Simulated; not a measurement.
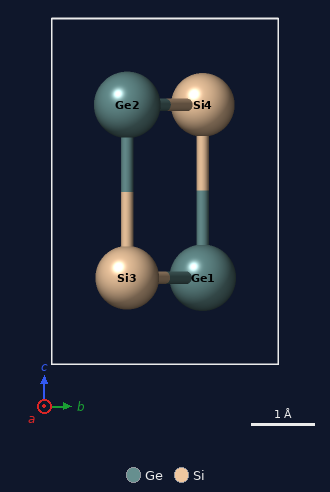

The structure as given in the input (ball-and-stick view of the cell of the calculation, along the a axis; atoms are numbered from 1 in the order of the input). Near neighbours in the crystal (not all of them lie inside the picture): Ge has 5 Si at 2.41 to 2.76 Å; Si has 5 Ge at 2.41 to 2.76 Å.

**Run report: GeSi, single-point calculation**

System: GeSi (P6₃/mmc, 4 atoms in the cell).
Method: DFT, PBE, plane waves, PAW.

The structure was built on a prototype by a generator. The geometry comes from this level: r2SCAN. Figures and captions count atoms from 1; the log counts them from 0 in places.

### The input
```yaml
crystal:
  lattice:
    - [4.1812584869, 0.0, 0.0]
    - [-2.0906292435, 3.6210760695, 0.0]
    - [0.0, 0.0, 5.5207042643]
  atoms:
    - { symbol: Ge, position: [0.3333333333, 0.6666666667, 0.25] }
    - { symbol: Ge, position: [0.6666666667, 0.3333333333, 0.75] }
    - { symbol: Si, position: [0.6666666667, 0.3333333333, 0.25] }
    - { symbol: Si, position: [0.3333333333, 0.6666666667, 0.75] }
kpoints:
  mp_grid: { grid: [6, 6, 4] }
hamiltonian:
  xc: pbe
scf:
  occupations: { method: fermi_dirac, width: 0.02 }
  n_extra_bands: 5000
output:
  forces: true
  stress: true
  eigenvalues: true
```

Hardware: 4 threads of Arm Neoverse N1, 98 GiB of memory available, shared host.

Launch command:
```bash
dft run input.yaml --threads 4 --pin off --max-ram 3686MiB --backend cpu --events-out ev --progress --plain --runs-dir out
```

### Log
```
Error: inconsistent input (scf.n_extra_bands, basis.ecutwfc, kpoints): n_bands = 5018 exceeds the smallest per-k basis n_pw = 1590 (k-point 2, counted from 0 among those solved) — raise basis.ecutwfc or lower scf.n_extra_bands
```

### Outcome

```json
{"quantity": "outcome", "value": "refused by the program"}
{"quantity": "space group (tolerance 0.01 Å)", "value": "P6₃/mmc (194)"}
```

Some settings of this run were drawn to be unusual or wrong. The program refused the input: “inconsistent input (scf.n_extra_bands, basis.ecutwfc, kpoints): n_bands = 5018 exceeds the smallest per-k basis n_pw = 1590 (k-point 2, counted from 0 among those solved) — raise basis.ecutwfc or lower scf.n_extra_bands”

Time and hardware: the run behind this (4 atoms in its input) lasted 0.08 s of wall time on 4 threads of Arm Neoverse N1. The machine was shared, so the time is rough. The program was a development build.
